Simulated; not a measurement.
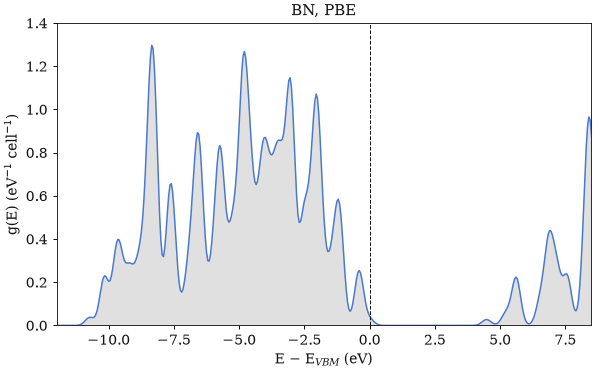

Density of states. Energies are counted from the top of the valence band. The curve is built from the levels of the k mesh with Gaussians 0.4 eV wide, which also blur the band edges.

System: BN, space group F-43m (No. 216), 2 atoms in the cell, zincblende type.

```yaml
crystal:
  lattice:
    - [0.00000, 1.80483, 1.80483]
    - [1.80483, 0.00000, 1.80483]
    - [1.80483, 1.80483, 0.00000]
  atoms:
    - { symbol: B, position: [0.00000, 0.00000, 0.00000] }
    - { symbol: N, position: [0.25000, 0.25000, 0.25000] }
```

Level of theory: DFT, PBE, plane waves, PAW, no spin polarisation, 8×8×8 k mesh.

Is there a gap at the Fermi level, and how wide?

There is a gap; over the k points computed it is 4.48 eV (indirect; the smallest direct gap is 8.85 eV).

How wide is the upper valence band?

The upper group of valence states starts about 10.7 eV under the valence-band top, with a gap beneath it; it holds about 6 electrons a cell.

Cost: the PBE single point behind this (2 atoms in its input) took 0.29 s of wall time on 4 threads of Arm Neoverse V1, with a peak memory of 0.24 GiB. The host was shared, so the time is rough. The program was a development build.
